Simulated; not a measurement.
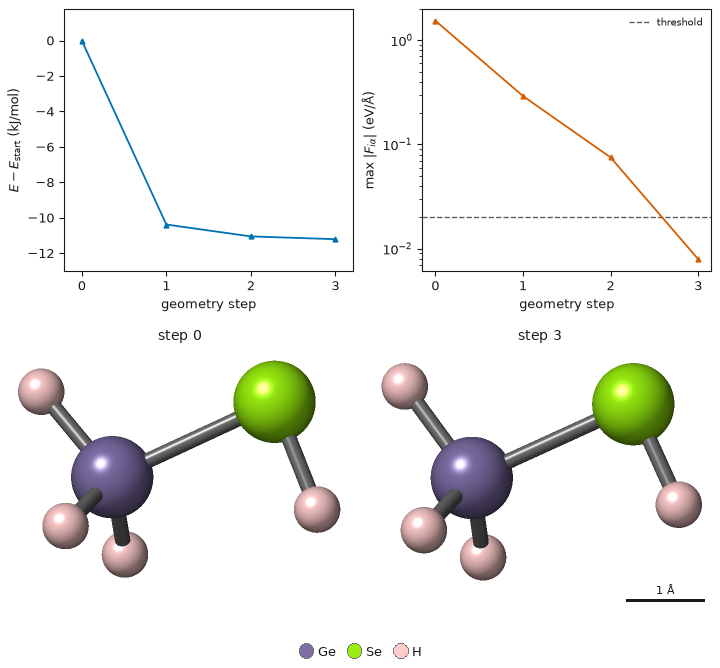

First and last geometry of a relaxation of GeH₄Se, with the history of the run. Style: ball-and-stick. Shown at a tilt.

The run was meant to prepare an end point of a later path (hydrogen shift) calculation, from a guessed geometry; whether the relaxed structure still is that end point isn't judged here.

The calculation used RKS PBE0-D4/def2-SVP. Settings: no spin polarisation; force threshold 0.02 eV/Å; at most 50 steps.

**Did the run converge, and what did it change?**

It converged. Over 3 geometry steps the energy falls by 11.2 kJ/mol. The largest force component goes from 1.5 to 0.008 eV/Å. The largest move after the best rigid fit is that of an H atom, 0.083 Å. By element the largest moves are H 0.083 Å, Ge 0.043 Å, Se 0.035 Å. Some distances before and after: H–Se 1.539 → 1.471 Å, Ge–H 1.471 → 1.538 Å, Ge–H 1.568 → 1.538 Å, Ge–H 1.524 → 1.536 Å. Among the angles between lasting bonds that change: H–Ge–H 105.8° → 110.4°, Ge–Se–H 89.6° → 93.0°, Se–Ge–H 107.8° → 104.8°. Cost: 8.7 s on 2 threads of Arm Neoverse V1 (shared host), peak memory 0.18 GiB.

```
step  E − E(0), kJ/mol  largest force component, eV/Å
   0              0.00                         1.5418
   1            -10.38                         0.2920
   2            -11.05                         0.0752
   3            -11.21                         0.0080
```
